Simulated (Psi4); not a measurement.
# C2H3AlF2 (SMILES C=[CH][Al]([F])[F]): BLYP/def2-SVP

What is the energy change on altering one bond length of C2H3AlF2 at BLYP/def2-SVP? 

Program for the calculation: Psi4 1.11.

2 further runs of the same task are left out: 2 set aside as unsound or not needed. Runs told in other sessions of the task aren't counted.

## (1) Starting point

C2H3AlF2 has 8 atoms, charge 0, and is taken as a singlet. As SMILES, `C=[CH][Al]([F])[F]`. The shape is that of a PBE0-D4/def2-TZVP optimisation.

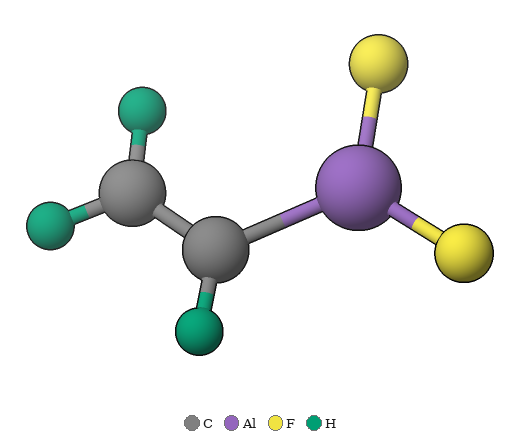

Viewed from a chosen angle; carbon grey, aluminium purple, fluorine yellow, hydrogen teal.

## (2) A single-point energy at BLYP/def2-SVP

run.py

```python
import psi4

psi4.set_memory(2200000000)
psi4.set_num_threads(1)
psi4.core.set_output_file('run.log', False)

geom = psi4.geometry("""
0 1
C      0.445300     0.001300     1.323800
C     -0.228200    -0.569400     0.322600
Al    -0.280600     0.251400    -1.407900
F     -1.090500    -0.401900    -2.677800
F      0.509600     1.669800    -1.660300
H      0.981300     0.938700     1.198400
H      0.494600    -0.438800     2.317600
H     -0.739400    -1.508200     0.528100
symmetry c1
""")

options = {'puream': True, 'e_convergence': 1e-09, 'd_convergence': 1e-08, 'scf_type': 'pk', 'dft_radial_points': 99, 'dft_spherical_points': 590}
psi4.set_options(options)

E = psi4.energy('blyp/def2-SVP', molecule=geom)
print(f'total energy {E:.8f} hartree = {E * 27.211386:.5f} eV')
```

The run is started by

```
$ python run.py
```

run.log:

```text
[...]
  Running in c1 symmetry.
[...]
  Nuclear repulsion =  202.225490550391129
[...]
  Multiplicity = 1
[...]
  Nalpha       = 23
  Nbeta        = 23
[...]
    Number of basis functions: 89
[...]
   @RKS iter   1:  -519.41900717114208   -3.09498e-01   1.13122e-02 ADIIS/DIIS
[...]
   @RKS iter  13:  -519.91338173940039   -7.95808e-13   7.25168e-10 DIIS
[...]
    Orbital Energies [Eh]
    ---------------------
    Doubly Occupied:
       1A    -55.460284     2A    -24.255327     3A    -24.255267
       4A     -9.947582     5A     -9.924118     6A     -3.956108
       7A     -2.573294     8A     -2.568202     9A     -2.565188
      10A     -1.014251    11A     -1.005862    12A     -0.685173
      13A     -0.510546    14A     -0.423516    15A     -0.398788
      16A     -0.369699    17A     -0.364313    18A     -0.346908
      19A     -0.340644    20A     -0.329488    21A     -0.321476
      22A     -0.273174    23A     -0.260585
[...]
  @RKS Final Energy:  -519.91338173940039
   => Energetics <=
    Nuclear Repulsion Energy =            202.2254905503911289
    One-Electron Energy =               -1123.0002135113575150
    Two-Electron Energy =                 452.4484801881791896
    DFT Exchange-Correlation Energy =     -51.5871389666131108
    Empirical Dispersion Energy =           0.0000000000000000
    VV10 Nonlocal Energy =                  0.0000000000000000
    Total Energy =                       -519.9133817394003927
[...]
 Multipole Moments:
 ------------------------------------------------------------------------------------
     Multipole            Electronic (a.u.)      Nuclear  (a.u.)        Total (a.u.)
 ------------------------------------------------------------------------------------
 L = 1.  Multiply by 2.5417464519 to convert [e a0] to [Debye]
 Dipole X            :         -1.4269112            1.4983895            0.0714782
 Dipole Y            :          2.0762537           -2.3740520           -0.2977983
 Dipole Z            :         -8.3968443            9.1874944            0.7906501
 Magnitude           :                                                    0.8478918
[...]
```

The script printed:

```text
total energy -519.91338174 hartree = -14147.56372 eV
```

Wall time 13 s (1 thread of Intel Xeon Platinum 8488C (Sapphire Rapids), shared host); peak memory 1.2 GiB.

## (3) The distorted shape: energy and forces at BLYP/def2-SVP

job.json

```json
{
  "schema_name": "qcschema_input",
  "schema_version": 1,
  "molecule": {
    "schema_name": "qcschema_molecule",
    "schema_version": 2,
    "symbols": ["C", "C", "Al", "F", "F", "H", "H", "H"],
    "geometry": [0.33506545, -0.88322964, 2.62010149, -0.9376651, -1.96169634, 0.7281077, -1.03668674, -0.41060914, -2.54206336, -2.56717593, -1.64516722, -4.94182657, 0.45657484, 2.26977839, -3.01903024, 1.85438825, 1.77388591, 2.26464779, 0.42822895, -1.71489811, 4.49811131, -1.90369309, -3.73577123, 1.11644641],
    "molecular_charge": 0,
    "molecular_multiplicity": 1,
    "fix_symmetry": "c1"
  },
  "driver": "gradient",
  "model": {
    "method": "blyp",
    "basis": "def2-SVP"
  },
  "keywords": {
    "puream": true,
    "e_convergence": 1e-09,
    "d_convergence": 1e-08,
    "scf_type": "pk",
    "dft_radial_points": 99,
    "dft_spherical_points": 590
  }
}
```

The run is started by

```
$ psi4 --qcschema job.json -n 1 --memory 2200MB
```

stdout, shortened:

```text
[...]
  Running in c1 symmetry.
[...]
  Nuclear repulsion =  200.738402436213477
[...]
  Multiplicity = 1
[...]
  Nalpha       = 23
  Nbeta        = 23
[...]
    Number of basis functions: 89
[...]
   @RKS iter   1:  -519.27796409957602   -2.90121e-01   1.18123e-02 ADIIS/DIIS
[...]
   @RKS iter  13:  -519.84564932202602   -9.43601e-12   3.69332e-09 DIIS
[...]
  @RKS Final Energy:  -519.84564932202602
   => Energetics <=
    Nuclear Repulsion Energy =            200.7384024362134767
    One-Electron Energy =               -1119.9597779827493014
    Two-Electron Energy =                 450.8341787909528193
    DFT Exchange-Correlation Energy =     -51.4584525664430714
    Empirical Dispersion Energy =           0.0000000000000000
    VV10 Nonlocal Energy =                  0.0000000000000000
    Total Energy =                       -519.8456493220260199
[...]
 Multipole Moments:
 ------------------------------------------------------------------------------------
     Multipole            Electronic (a.u.)      Nuclear  (a.u.)        Total (a.u.)
 ------------------------------------------------------------------------------------
 L = 1.  Multiply by 2.5417464519 to convert [e a0] to [Debye]
 Dipole X            :         -1.7894312            1.7496279           -0.0398033
 Dipole Y            :          1.4807388           -1.9346653           -0.4539265
 Dipole Z            :         -8.3854576            9.1287157            0.7432582
 Magnitude           :                                                    0.8718178
[...]
  -Total Gradient:
     Atom            X                  Y                   Z
    ------   -----------------  -----------------  -----------------
       1       -0.037471101233    -0.066357975398     0.010295914246
       2       -0.002972832979    -0.010443424577     0.010729405506
       3       -0.000802140458     0.004768574391    -0.011612699342
       4        0.009437557267     0.007723103208     0.014587639808
       5       -0.008455545944    -0.015731044582     0.003764451008
       6        0.041558623927     0.073361722374    -0.011010491480
       7       -0.006444235763    -0.003854921282    -0.012635383086
       8        0.005181790596     0.010583939668    -0.004114427607
[...]
```

The result, in JSON:

```text
{
 "driver": "gradient",
 "model": {
  "method": "blyp",
  "basis": "def2-SVP"
 },
 "success": true,
 "return_result": [-0.037471101233403886, -0.06635797539751281, 0.010295914246006399, -0.0029728329792953756, -0.010443424577111997, 0.010729405506279655, -0.0008021404577328011, 0.00476857439146381, -0.011612699342090305, 0.009437557266528257, 0.007723103208024454, 0.014587639807836644, -0.008455545943964374, -0.01573104458191904, 0.0037644510077064555, 0.04155862392743727, 0.07336172237420024, -0.011010491480323351, -0.006444235763113464, -0.003854921281638085, -0.012635383085733337, 0.005181790595987709, 0.01058393966817961, -0.004114427606749273],
 "properties": {
  "calcinfo_nbasis": 89,
  "calcinfo_nmo": 89,
  "calcinfo_nalpha": 23,
  "calcinfo_nbeta": 23,
  "calcinfo_natom": 8,
  "nuclear_repulsion_energy": 200.73840243621348,
  "return_energy": -519.845649322026,
  "return_gradient": [-0.037471101233403886, -0.06635797539751281, 0.010295914246006399, -0.0029728329792953756, -0.010443424577111997, 0.010729405506279655, -0.0008021404577328011, 0.00476857439146381, -0.011612699342090305, 0.009437557266528257, 0.007723103208024454, 0.014587639807836644, -0.008455545943964374, -0.01573104458191904, 0.0037644510077064555, 0.04155862392743727, 0.07336172237420024, -0.011010491480323351, -0.006444235763113464, -0.003854921281638085, -0.012635383085733337, 0.005181790595987709, 0.01058393966817961, -0.004114427606749273],
  "scf_one_electron_energy": -1119.9597779827493,
  "scf_two_electron_energy": 450.8341787909528,
  "scf_xc_energy": -51.45845256644307,
  "scf_dipole_moment": [-0.03980326486620456, -0.453926528829214, 0.7432581593277714],
  "scf_total_energy": -519.845649322026,
  "scf_total_gradient": [-0.037471101233403886, -0.06635797539751281, 0.010295914246006399, -0.0029728329792953756, -0.010443424577111997, 0.010729405506279655, -0.0008021404577328011, 0.00476857439146381, -0.011612699342090305, 0.009437557266528257, 0.007723103208024454, 0.014587639807836644, -0.008455545943964374, -0.01573104458191904, 0.0037644510077064555, 0.04155862392743727, 0.07336172237420024, -0.011010491480323351, -0.006444235763113464, -0.003854921281638085, -0.012635383085733337, 0.005181790595987709, 0.01058393966817961, -0.004114427606749273],
  "scf_iterations": 13
 }
}
```

Run time: 17 s. Hardware: 1 thread of Intel Xeon Platinum 8488C (Sapphire Rapids), shared host; peak memory 1.2 GiB.

## (4) Results

At BLYP/def2-SVP:

```
                                                         quantity          value
                                        first shape: total energy  -519.91338 Eh
                                       first shape: dipole moment         2.16 D
                                         first shape: HOMO energy       -7.09 eV
                                         first shape: LUMO energy       -1.93 eV
                                       first shape: HOMO–LUMO gap        5.16 eV
                                    distorted shape: total energy  -519.84565 Eh
                                   distorted shape: dipole moment         2.22 D
                                     distorted shape: HOMO energy       -7.16 eV
                                     distorted shape: LUMO energy       -1.97 eV
                                   distorted shape: HOMO–LUMO gap        5.18 eV
                        distorted shape: largest force on an atom     4.372 eV/Å
energy change with the C1–H6 bond stretched from 1.087 to 1.631 Å       1.843 eV
```

**Reading.** With the C1–H6 bond stretched from 1.087 to 1.631 Å the energy rises by 1.84 eV (43 kcal/mol). The first shape isn't relaxed at this level, so the change isn't measured from a minimum.
